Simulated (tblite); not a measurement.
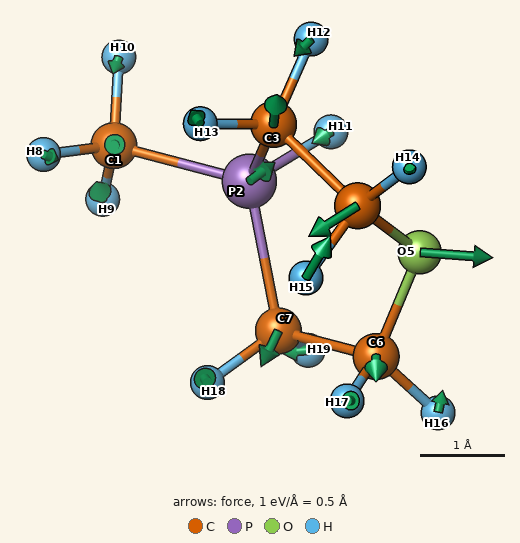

Starting geometry of C₅H₁₂OP (charge +1) with the computed forces as green arrows. Style: ball-and-stick. Shown from a free direction.

The calculation used GFN2-xTB geometry optimisation, gas phase in tblite 0.8.0. 

**Is this structure relaxed? If not, where do the atoms go?**

It isn't relaxed: the largest force vector, on the O atom, is 1.78 eV/Å. The final displacements have little in common with the starting forces (cosine between the two patterns 0.24). The atom that moves furthest after the best rigid fit is an H atom (0.65 Å). Largest moves by element: H 0.65 Å, C 0.23 Å, P 0.08 Å, O 0.03 Å. Near-neighbour distances that change, for instance: C–H 1.131 → 1.095 Å, O–P 2.528 → 2.492 Å, H–P 1.410 → 1.375 Å, C–O 1.389 → 1.416 Å. Bond angles that change, for instance: O–C–H 113.9° → 105.1°, O–C–H 113.5° → 106.0°, C–C–H 105.9° → 113.2°. Among other motions, torsion angles change about C–C by about 25°, C–C by about 25°, C–P by about 20°. The energy falls by 0.628 eV in 62 geometry steps.

Timing: the GFN2-xTB geometry optimisation behind this (19 atoms in its input) took 0.41 s of wall time on one thread of Arm Neoverse V1, with a peak memory of 0.18 GiB. The host was shared, so the time is rough.
